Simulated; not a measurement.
## Geometry relaxation, with input and output: Si2H7O3F3 (part 2 of 2)

The same run, continued: Si2H7O3F3; RKS PBE0-D4/def2-SVP. The input holds or restrains some coordinates.

Trajectory as extended XYZ, continued:
```
15
Properties=species:S:1:pos:R:3:forces:R:3 step=6 energy=-30131.47464
Si   -0.3868    0.4774    1.0164   -0.6410   0.9129   0.6669
O    -0.1600    0.0446   -0.5883   -0.0031  -0.2286  -1.1158
Si   -1.2448   -0.0443   -1.8812   -0.0069  -0.0272   0.0218
F     0.9580    1.5156    0.9850   -0.0076  -0.0193   0.0007
F    -1.6426   -0.5723    1.3200   -0.0277  -0.0251   0.0001
F    -1.3604    1.7577    1.2503    0.0167  -0.0223   0.0053
H     1.6861   -0.6986    0.9499    0.0576   0.0529  -0.1641
O     0.6522   -0.5886    1.8791    0.5839  -0.5188   0.3511
H     1.3064   -0.3222   -0.5231    0.4050  -0.0739   0.1291
O     2.1999   -0.4568    0.0058   -0.3698  -0.0210   0.1094
H    -1.7515    1.3186   -2.1980   -0.0087  -0.0012   0.0031
H    -2.3702   -0.9601   -1.5543    0.0117   0.0016  -0.0078
H    -0.4535   -0.5770   -3.0263    0.0011  -0.0027  -0.0011
H     0.1685   -1.3768    2.1577    0.0010  -0.0174  -0.0047
H     2.3985    0.4828    0.2069   -0.0121  -0.0099   0.0060
15
Properties=species:S:1:pos:R:3:forces:R:3 step=7 energy=-30131.47853
Si   -0.3674    0.5102    1.0074   -0.6102   1.0492   0.6680
O    -0.1264    0.1250   -0.6073   -0.1950  -0.2366  -1.2055
Si   -1.2524   -0.0652   -1.8664    0.0394  -0.0008   0.1540
F     1.0144    1.5083    1.0358   -0.0728  -0.0824  -0.0178
F    -1.6659   -0.5077    1.2562    0.0380   0.0299  -0.0246
F    -1.3007    1.8179    1.2662    0.0503  -0.1178   0.0165
H     1.6669   -0.7306    0.9344    0.0876   0.0700  -0.2065
O     0.6222   -0.6164    1.8509    0.4010  -0.6755   0.3868
H     1.3274   -0.2869   -0.5319    0.4157  -0.1076   0.1401
O     2.2052   -0.4599    0.0120   -0.3657   0.0622   0.1328
H    -1.8738    1.2554   -2.1807    0.0372  -0.0905   0.0340
H    -2.2953   -1.0670   -1.4966    0.0869   0.0741  -0.0310
H    -0.4534   -0.5550   -3.0245   -0.0026   0.0114  -0.0192
H     0.1008   -1.4000    2.0804    0.0927   0.0862  -0.0055
H     2.3983    0.4720    0.2641   -0.0025  -0.0719  -0.0221
15
Properties=species:S:1:pos:R:3:forces:R:3 step=8 energy=-30131.48266
Si   -0.3645    0.5224    1.0048   -0.6291   0.9756   0.6658
O    -0.1246    0.1330   -0.6091   -0.1320  -0.2373  -1.2027
Si   -1.2492   -0.0750   -1.8648    0.0303   0.0488   0.1581
F     1.0249    1.5066    1.0360   -0.0649  -0.0634  -0.0194
F    -1.6724   -0.4860    1.2473    0.0245   0.0257  -0.0277
F    -1.2882    1.8341    1.2695    0.0479  -0.0789   0.0198
H     1.6564   -0.7361    0.9321    0.0896   0.0653  -0.1930
O     0.6118   -0.6160    1.8481    0.4796  -0.5934   0.3664
H     1.3271   -0.2864   -0.5346    0.4032  -0.1094   0.1534
O     2.2010   -0.4691    0.0124   -0.3649   0.0136   0.1133
H    -1.9068    1.2336   -2.1478    0.0179  -0.0750   0.0085
H    -2.2621   -1.1057   -1.4974    0.0734   0.0383  -0.0490
H    -0.4446   -0.5191   -3.0387   -0.0153  -0.0003   0.0064
H     0.0869   -1.3953    2.0757    0.0319   0.0163   0.0123
H     2.4045    0.4587    0.2664    0.0077  -0.0259  -0.0121
15
Properties=species:S:1:pos:R:3:forces:R:3 step=9 energy=-30131.49222
Si   -0.3535    0.5618    1.0016   -0.6690   0.7764   0.6972
O    -0.1215    0.1654   -0.6117   -0.0449  -0.1620  -1.1565
Si   -1.2481   -0.0830   -1.8507   -0.0300  -0.1637  -0.0847
F     1.0592    1.5006    1.0368   -0.0084   0.0017  -0.0224
F    -1.6922   -0.4140    1.2215    0.0028   0.0229  -0.0392
F    -1.2416    1.8881    1.2945    0.0262   0.0163   0.0268
H     1.6291   -0.7549    0.9290    0.0856   0.0638  -0.1678
O     0.5835   -0.6123    1.8405    0.5787  -0.5106   0.3665
H     1.3201   -0.2874   -0.5347    0.3960  -0.1124   0.1497
O     2.1862   -0.5035    0.0124   -0.3589  -0.0100   0.0999
H    -2.0306    1.1711   -2.0704    0.0446  -0.1362   0.0490
H    -2.1381   -1.2481   -1.5462    0.0769   0.1792  -0.0029
H    -0.4307   -0.4161   -3.0602   -0.0497   0.0895   0.0824
H     0.0461   -1.3799    2.0702   -0.0489  -0.0407   0.0136
H     2.4321    0.4122    0.2674   -0.0009  -0.0141  -0.0115
15
Properties=species:S:1:pos:R:3:forces:R:3 step=10 energy=-30131.49983
Si   -0.3429    0.5963    0.9900   -0.6960   0.8000   0.6861
O    -0.1066    0.2004   -0.6228   -0.0023  -0.2088  -1.1720
Si   -1.2372   -0.1107   -1.8443   -0.2255   0.0664  -0.1199
F     1.0929    1.4958    1.0371    0.0143  -0.0021  -0.0323
F    -1.7136   -0.3464    1.1787    0.0502   0.0360  -0.0388
F    -1.1955    1.9421    1.3022    0.0340  -0.0248   0.0309
H     1.6052   -0.7744    0.9319    0.0810   0.0653  -0.1735
O     0.5546   -0.6054    1.8331    0.4666  -0.6120   0.4158
H     1.3203   -0.2943   -0.5325    0.3681  -0.1093   0.1453
O     2.1755   -0.5421    0.0184   -0.3221   0.0663   0.1288
H    -2.1654    1.0679   -1.9745    0.2157  -0.2585   0.0306
H    -2.0310   -1.3561   -1.5574    0.2289   0.2061  -0.0855
H    -0.4107   -0.2752   -3.0931   -0.1949  -0.0008   0.2290
H    -0.0026   -1.3623    2.0598    0.0087   0.0519  -0.0186
H     2.4570    0.3644    0.2732   -0.0268  -0.0755  -0.0257
15
Properties=species:S:1:pos:R:3:forces:R:3 step=11 energy=-30131.51012
Si   -0.3378    0.6066    0.9850   -0.6509   0.8925   0.6666
O    -0.0995    0.2155   -0.6287   -0.0311  -0.2032  -1.1890
Si   -1.2408   -0.1108   -1.8401   -0.0864   0.0049  -0.0215
F     1.1089    1.4923    1.0390   -0.0214  -0.0324  -0.0241
F    -1.7196   -0.3219    1.1637    0.0356   0.0289  -0.0443
F    -1.1764    1.9622    1.2982    0.0469  -0.0675   0.0309
H     1.5935   -0.7824    0.9325    0.0946   0.0573  -0.1851
O     0.5421   -0.6057    1.8313    0.4429  -0.5914   0.4024
H     1.3220   -0.2934   -0.5327    0.3558  -0.1233   0.1437
O     2.1708   -0.5533    0.0225   -0.3298   0.0369   0.1219
H    -2.2017    1.0391   -1.9352    0.1575  -0.2318   0.0230
H    -1.9574   -1.4004   -1.5675    0.1076   0.1954  -0.0496
H    -0.4360   -0.2410   -3.1006   -0.1256   0.0341   0.1489
H    -0.0270   -1.3558    2.0506    0.0130   0.0367  -0.0106
H     2.4589    0.3490    0.2821   -0.0087  -0.0371  -0.0132
15
Properties=species:S:1:pos:R:3:forces:R:3 step=12 energy=-30131.53457
Si   -0.3266    0.6432    0.9575   -0.5366   0.7939   0.7672
O    -0.0753    0.2589   -0.6559    0.0265  -0.1892  -1.1269
Si   -1.2324   -0.1252   -1.8316   -0.0209  -0.0088   0.0263
F     1.1400    1.4912    1.0068    0.0105   0.0097  -0.0098
F    -1.7325   -0.2646    1.0775    0.0274   0.0201  -0.0693
F    -1.1287    1.9926    1.3605    0.0000   0.0004   0.0118
H     1.5571   -0.7995    0.9445    0.1098   0.0668  -0.1814
O     0.5068   -0.5799    1.8350    0.4107  -0.5258   0.3481
H     1.3244   -0.3008   -0.5272    0.3414  -0.1255   0.1335
O     2.1525   -0.5999    0.0393   -0.3163  -0.0082   0.1065
H    -2.3023    0.9042   -1.8274   -0.0218   0.0101   0.0072
H    -1.7925   -1.4831   -1.6022   -0.0016  -0.0381   0.0076
H    -0.4947   -0.1106   -3.1249    0.0095   0.0132  -0.0238
H    -0.0845   -1.3113    2.0529   -0.0271  -0.0235   0.0079
H     2.4888    0.2846    0.2949   -0.0115   0.0048  -0.0049
15
Properties=species:S:1:pos:R:3:forces:R:3 step=13 energy=-30131.54071
Si   -0.3096    0.6812    0.9307   -0.5202   0.8511   0.8253
O    -0.0450    0.3072   -0.6829    0.0188  -0.1937  -1.1634
Si   -1.2280   -0.1451   -1.8151   -0.0922   0.0123  -0.0265
F     1.1774    1.4921    0.9913   -0.0312  -0.0198   0.0020
F    -1.7426   -0.2005    0.9701    0.0242   0.0341   0.0156
F    -1.0795    2.0252    1.4154    0.0400  -0.1180  -0.0405
H     1.5212   -0.8136    0.9544    0.1302   0.0524  -0.1992
O     0.4666   -0.5623    1.8314    0.2725  -0.5439   0.3323
H     1.3290   -0.3059   -0.5240    0.3072  -0.1307   0.1145
O     2.1341   -0.6413    0.0553   -0.2719   0.0463   0.1227
H    -2.4002    0.7785   -1.7150    0.1451  -0.1380  -0.0289
H    -1.6298   -1.5763   -1.6133    0.0603   0.1908  -0.0461
H    -0.5532    0.0103   -3.1441   -0.0941  -0.0541   0.1127
H    -0.1512   -1.2777    2.0375    0.0396   0.0483  -0.0164
H     2.5109    0.2281    0.3082   -0.0283  -0.0370  -0.0042
15
Properties=species:S:1:pos:R:3:forces:R:3 step=14 energy=-30131.54409
Si   -0.3029    0.6967    0.9396   -0.5209   0.6547   0.7695
O    -0.0395    0.3634   -0.6832    0.0182  -0.2255  -1.1812
Si   -1.2151   -0.1483   -1.7978   -0.0495   0.0377   0.0133
F     1.1945    1.4773    1.0368    0.0190   0.0372   0.0002
F    -1.7474   -0.1668    0.9663   -0.0021   0.0059  -0.0288
F    -1.0610    2.0408    1.4210   -0.0250   0.0798   0.0421
H     1.5051   -0.8270    0.9263    0.1200   0.0472  -0.2012
O     0.4483   -0.5873    1.8039    0.3862  -0.5090   0.3327
H     1.3243   -0.2752   -0.5382    0.3128  -0.1191   0.1291
O     2.1238   -0.6329    0.0356   -0.2791  -0.0180   0.1168
H    -2.4050    0.7358   -1.7259   -0.0057   0.0099  -0.0026
H    -1.5794   -1.5720   -1.5607    0.0150  -0.0199   0.0138
H    -0.5682   -0.0322   -3.1353    0.0276   0.0060   0.0065
H    -0.1769   -1.2989    1.9918   -0.0279  -0.0018  -0.0089
H     2.4994    0.2263    0.3196    0.0113   0.0150  -0.0016
15
Properties=species:S:1:pos:R:3:forces:R:3 step=15 energy=-30131.54514
Si   -0.3059    0.6923    0.9368   -0.4885   0.7435   0.7819
O    -0.0420    0.3462   -0.6832    0.0058  -0.1574  -1.1445
Si   -1.2244   -0.1437   -1.8002    0.0430  -0.0272  -0.0083
F     1.1885    1.4828    1.0228    0.0017   0.0115  -0.0018
F    -1.7477   -0.1752    0.9637    0.0020   0.0117  -0.0031
F    -1.0662    2.0360    1.4249   -0.0016  -0.0053   0.0087
H     1.5098   -0.8253    0.9315    0.1261   0.0553  -0.2016
O     0.4542   -0.5810    1.8093    0.3254  -0.5181   0.3366
H     1.3270   -0.2802   -0.5338    0.3038  -0.1378   0.1069
O     2.1277   -0.6360    0.0393   -0.2839   0.0286   0.1296
H    -2.4094    0.7492   -1.7287    0.0199  -0.0080   0.0019
H    -1.5870   -1.5695   -1.5704   -0.0248  -0.0006   0.0027
H    -0.5598   -0.0278   -3.1302   -0.0218   0.0151   0.0009
H    -0.1706   -1.2926    2.0006   -0.0048   0.0007  -0.0047
H     2.5058    0.2247    0.3173   -0.0023  -0.0121  -0.0051
15
Properties=species:S:1:pos:R:3:forces:R:3 step=16 energy=-30131.54549
Si   -0.3065    0.6935    0.9360   -0.4953   0.7540   0.8120
O    -0.0411    0.3454   -0.6833    0.0233  -0.1750  -1.1659
Si   -1.2219   -0.1482   -1.8000   -0.0025   0.0002   0.0008
F     1.1873    1.4854    1.0189   -0.0031   0.0020   0.0034
F    -1.7499   -0.1715    0.9576    0.0058  -0.0031  -0.0048
F    -1.0651    2.0327    1.4392    0.0026  -0.0021  -0.0016
H     1.5097   -0.8203    0.9344    0.1241   0.0544  -0.1913
O     0.4518   -0.5796    1.8104    0.3331  -0.5200   0.3104
H     1.3288   -0.2789   -0.5324    0.3029  -0.1343   0.1113
O     2.1286   -0.6345    0.0421   -0.2799   0.0160   0.1130
H    -2.4020    0.7499   -1.7298    0.0004   0.0006   0.0002
H    -1.5967   -1.5706   -1.5672    0.0002  -0.0004   0.0014
H    -0.5628   -0.0326   -3.1321    0.0009   0.0003  -0.0004
H    -0.1709   -1.2962    1.9900   -0.0091   0.0121   0.0092
H     2.5106    0.2253    0.3160   -0.0036  -0.0048   0.0024
```

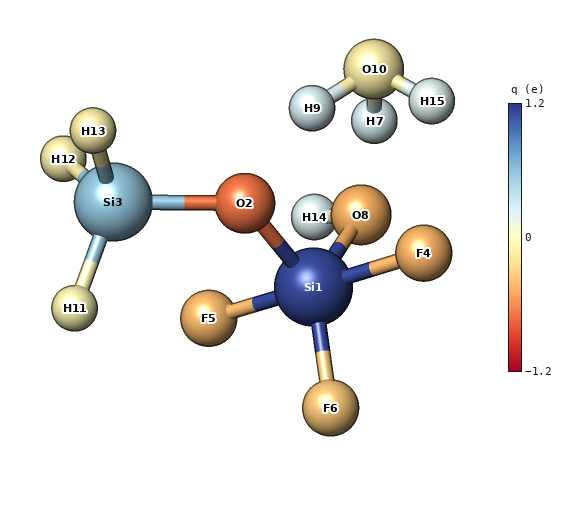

Figure 1. Mulliken charges, as the colour of each atom (ball-and-stick view, seen at a tilt; atoms are numbered from 1 in the order of the input). By element: Si +0.56 to +1.11, O −0.68 to −0.10, F −0.43 to −0.33 and H −0.09 to +0.26 e.

The run was set up as follows.

Input file:
```yaml
crystal:
  periodic: [false, false, false]
  atoms:
    - {symbol: Si, position_ang: [-0.474100, 0.431200, 1.008900]}
    - {symbol: O, position_ang: [-0.228100, -0.050300, -0.579000]}
    - {symbol: Si, position_ang: [-1.229300, 0.007700, -1.866100]}
    - {symbol: F, position_ang: [0.777200, 1.548300, 0.894900]}
    - {symbol: F, position_ang: [-1.671300, -0.643500, 1.364000]}
    - {symbol: F, position_ang: [-1.496600, 1.644900, 1.250000]}
    - {symbol: H, position_ang: [1.682200, -0.657500, 0.919300]}
    - {symbol: O, position_ang: [0.664200, -0.534600, 1.864300]}
    - {symbol: H, position_ang: [1.250500, -0.369400, -0.549500]}
    - {symbol: O, position_ang: [2.165400, -0.506500, -0.059200]}
    - {symbol: H, position_ang: [-1.578800, 1.398700, -2.124700]}
    - {symbol: H, position_ang: [-2.392600, -0.831700, -1.619100]}
    - {symbol: H, position_ang: [-0.308800, -0.551500, -2.862000]}
    - {symbol: H, position_ang: [0.304900, -1.276900, 2.347000]}
    - {symbol: H, position_ang: [2.535200, 0.391000, 0.011100]}
basis:
  gaussian: {orbitals: def2-SVP}
hamiltonian: {xc: pbe0, dispersion: d4}
relax: {f_tol: 0.04, max_steps: 150, escape_saddle: false, constraints: [{distance: [0, 7]}, {distance: [6, 9]}, {distance: [1, 8]}, {distance: [0, 1]}, {distance: [6, 7]}, {distance: [8, 9]}]}
```

Launched with:
```bash
dft run in.yaml --threads 4 --pin off --events-out ev --progress --plain --max-ram 66560MiB --backend cuda --devices 0, --max-vram 37GiB
```

Results in brief:

- outcome: converged under the restraints of the input
- total energy: −30131.5455 eV
- mean-field energy: −30131.2219 eV
- dispersion energy: −0.3236 eV
- SCF solution under orbital rotations: stable
- largest force (length of the vector) at the end, held atoms and coordinates included: 1.214 eV/Å
- dipole moment: 4.52 D
- hardware: 4 CPU threads and a GPU, shared host
- wall time: 26 s (CPU time 42 s)
- peak memory: 0.89 GiB

Hardware: one NVIDIA H100 GPU, with 4 threads of AMD EPYC 7R13. The machine and GPU were shared with other jobs. The program was a development build.
